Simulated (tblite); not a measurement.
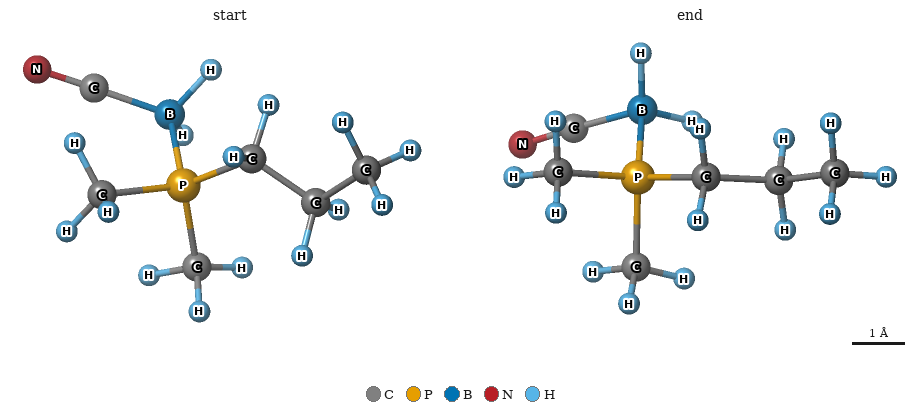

The structure of C₆H₁₅BNP before (left) and after (right) a relaxation, at one scale.

A ball-and-stick model, seen at a tilt.

All numbers below come from GFN2-xTB geometry optimisation, gas phase (tblite). 

> Summarise the run.

The energy falls by 95.7 kJ/mol in 234 geometry steps. The largest move after the best rigid fit is that of the N atom, 2.09 Å. By element the largest moves are N 2.09 Å, H 1.84 Å, C 1.22 Å, B 0.26 Å, P 0.21 Å. Near-neighbour distances that change, for instance: C–P 1.795 → 1.846 Å, C–H 1.128 → 1.092 Å, C–C 1.493 → 1.526 Å, B–P 1.898 → 1.928 Å. Bond angles that change, for instance: C–P–C 115.5° → 104.4°, C–P–B 108.3° → 118.9°, P–B–C 108.7° → 98.9°. Among other motions, groups turn about C–P by about 60°, B–P by about 55°, C–C by about 55°.
